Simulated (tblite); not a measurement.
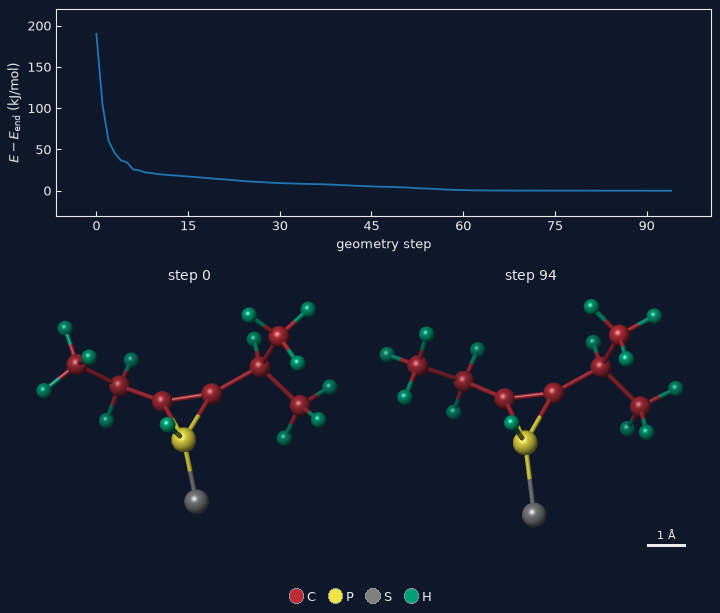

First and last geometry of a relaxation of C7H13PS, with the history of the run. Style: ball-and-stick. Shown at a tilt.

Method: GFN2-xTB geometry optimisation, gas phase in tblite 0.8.0. 

### What do the curves and the structures tell?

It converged. Over 94 geometry steps the energy falls by 190.1 kJ/mol. The atom that moves furthest after the best rigid fit is an H atom (0.87 Å). By element the largest moves are H 0.87 Å, S 0.38 Å, C 0.16 Å, P 0.10 Å. Some distances before and after: P–S 1.711 → 1.935 Å, C–C 1.493 → 1.528 Å, C–H 1.118 → 1.087 Å, C–C 1.503 → 1.477 Å. Among the angles between lasting bonds that change: C–P–S 117.0° → 128.6°, C–P–S 117.2° → 127.9°, C–P–H 118.5° → 108.3°. Among other motions, torsion angles change about C–C by about 55°, C–C by about 25°.

The GFN2-xTB geometry optimisation behind this (22 atoms in its input) took 1.4 s (wall time) on one thread of Arm Neoverse N1, with a peak memory of 0.18 GiB. The host was shared, so the time is rough.
